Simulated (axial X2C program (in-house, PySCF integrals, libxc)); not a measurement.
# Run report: AtRh, relativistic diatomic calculation

System: AtRh, single determinant with M_S = 1 and |Λ| = 2.
Method: M06, spin-free X2C-1e, At dyall-v3z, Rh dyall-v3z (cores contracted) (axial X2C program (in-house, PySCF integrals, libxc)).

**Output**
```
spin-free X2C-1e  M06
basis functions 266  fitting functions 1477  grid points 5802
iter        total energy     max residual
   1     -27657.882867580     3.65e-01
   2     -27657.900185759     4.73e-03
   3     -27657.899072755     5.41e-03
   4     -27657.901188033     3.48e-03
   5     -27657.901480928     6.54e-04
   6     -27657.901489570     3.34e-04
   7     -27657.901491178     4.51e-05
   8     -27657.901491346     1.73e-05
   9     -27657.901491370     8.52e-06
  10     -27657.901491378     3.18e-06
  11     -27657.901491380     1.59e-06
converged
one-electron -39333.46267691  Coulomb 11478.75287531  exact exchange -149.14602000  xc functional -412.42065358  nuclear repulsion 758.37498380
```

**The points of the curve**

| R (Å) | E (hartree) | dipole (D; origin at the first atom, positive when the second is positive) | highest filled (eV) | lowest empty (eV) |
| --- | --- | --- | --- | --- |
| 2.509 | −27657.896620 | 3.51 | −5.97 | −3.65 |
| 2.589 | −27657.900409 | 3.73 | −6.01 | −3.62 |
| 2.669 | −27657.901491 | 3.95 | −6.03 | −3.61 |
| 2.762 | −27657.900259 | 4.20 | −6.05 | −3.60 |
| 2.856 | −27657.897157 | 4.45 | −6.06 | −3.61 |

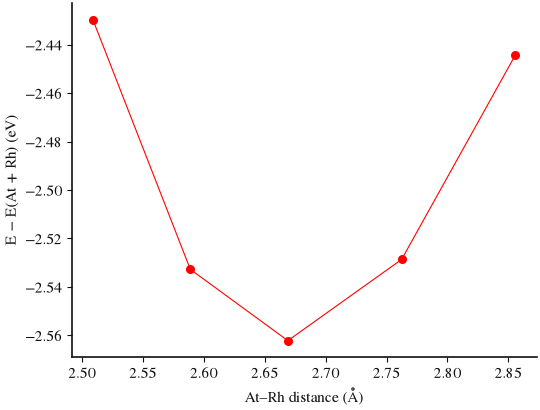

Figure 1. Energy at 5 bond lengths, for one set of occupations held fixed; the line joins the points. A polynomial of degree 3 through 5 points gives rₑ = 2.668 Å, ωₑ = 182.7 cm⁻¹ and Bₑ = 0.03429 cm⁻¹. The minimum lies 2.56 eV below At + Rh, each computed as one determinant at the same level.

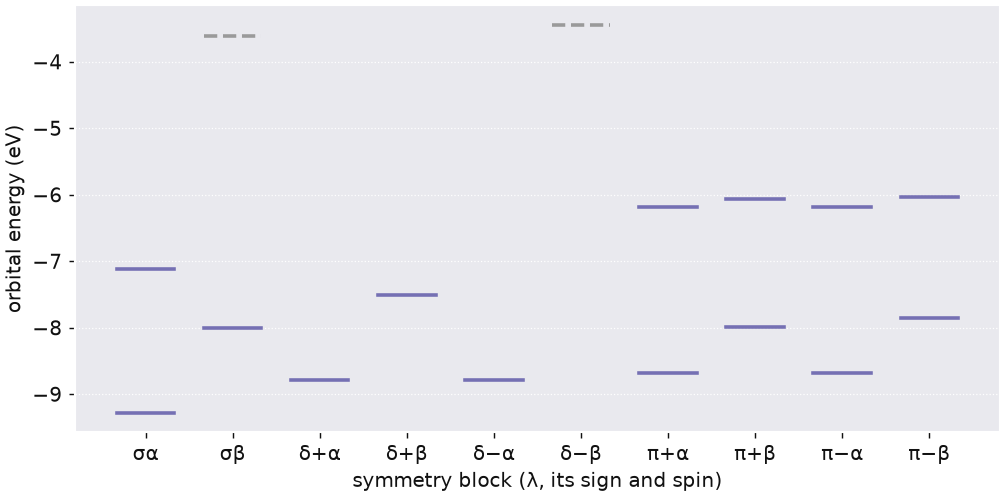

Figure 2. Orbital energies near the frontier at 2.67 Å, filled (solid) and empty (dashed); a label such as π−α means λ = −1 and α spin. The highest filled orbital (π−β; 74 % At p, 19 % Rh d) lies at −6.03 eV, the lowest empty one (σβ; 58 % Rh d, 35 % Rh s) at −3.61 eV.

**The input**
```
{"zs": [85, 45], "q": 0, "bas": ["dyall-v3z", "dyall-v3z"], "levels": ["PBE0", "HF", "r2SCAN", "M06"], "cc": false, "r0": 2.72, "npts": 10, "nst": 2, "ntry": 6}
```

The line is the task of a batch: nuclear charges, charge, bases, the levels to run, a first guess of the distance and further settings. This report covers M06 without spin-orbit coupling. The log is that of the reference distance 2.669 Å.

Launched within a batch (the task file carries these settings):
```bash
python <driver script> task.json out
```

**Results in brief**

- outcome: converged
- bond length rₑ: 2.668 Å
- ωₑ: 182.7 cm⁻¹
- energy at the minimum: −27657.90149 hartree
- depth below the fragments: 2.56 eV
- largest ⟨S²⟩ along the curve: 2.01
- hardware: 1 thread of Arm Neoverse N1, 54 GiB of memory available, shared host
- wall time: 19 s

**Remarks**

To bear in mind: 5 of the 10 points asked for were kept.
